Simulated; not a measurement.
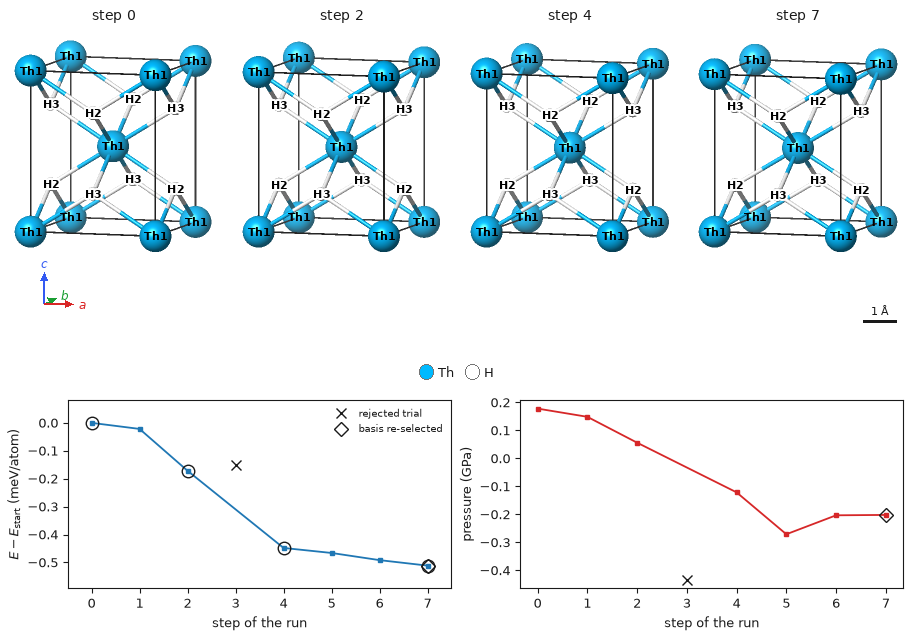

Frames of a relaxation of solid ThH2 (built on the ThH2 type), marked on the history of the run. Style: ball-and-stick. Shown: the conventional cell (2 times the calculation's cell), slightly off an axis. Lengths and directions refer to the drawn axes.

Case: volume 13.428 Å^3/atom.

All numbers below come from DFT HSE06, scalar-relativistic, plane waves, PAW. Set-up: plane-wave cutoff 420 eV; k-point mesh 8 × 8 × 8; occupations gaussian; smearing width 0.05 eV; no spin polarisation; cell relaxed at fixed volume; force threshold 0.01 eV/Å; at most 40 steps.

### What happens along the run?

The atoms keep their places relative to the cell (all moves are under 0.005 Å). The drawn cell changes at constant volume: a = b 4.024 → 4.069 Å (+1.1 %), c 4.976 → 4.866 Å (−2.2 %). Near-neighbour distances that change, for instance: Th1–H2 2.365 → 2.370 Å. The space group stays I4/mmm (No. 139). The energy falls by 0.5 meV per atom in 5 accepted moves (7 points after the start). All forces vanish by symmetry, so only the cell relaxes. Pressure: 0.18 GPa at the start and −0.20 GPa at the end. The line search rejected the trial step at point 3 of the run. The SCF was repeated once at an unchanged geometry on a basis and grid sized afresh for the cell, which shifted the energy by less than 0.05 meV per atom at most. From step 0 to 2: energy −0.2 meV per atom. From step 2 to 4: energy −0.3 meV per atom. From step 4 to 7: energy −0.1 meV per atom.

```
step  E − E(0), meV/atom  pressure, GPa                      note
   0                0.00           0.18                          
   1               -0.02           0.15                          
   2               -0.17           0.06                          
   3               -0.15          -0.43                  rejected
   4               -0.45          -0.12                          
   5               -0.47          -0.27                          
   6               -0.49          -0.20                          
   7               -0.51          -0.20  same geometry, new basis
```

The HSE06 fixed-volume relaxation behind this (3 atoms in its input) took 6.4 min (wall time) on 4 threads of Arm Neoverse N1, with a peak memory of 2.5 GiB. The command was `dft run input.yaml --threads 4 --pin off --max-ram 8192MiB --backend cpu --events-out ev --progress --plain --runs-dir out`. The host was shared, and the program was a development build.
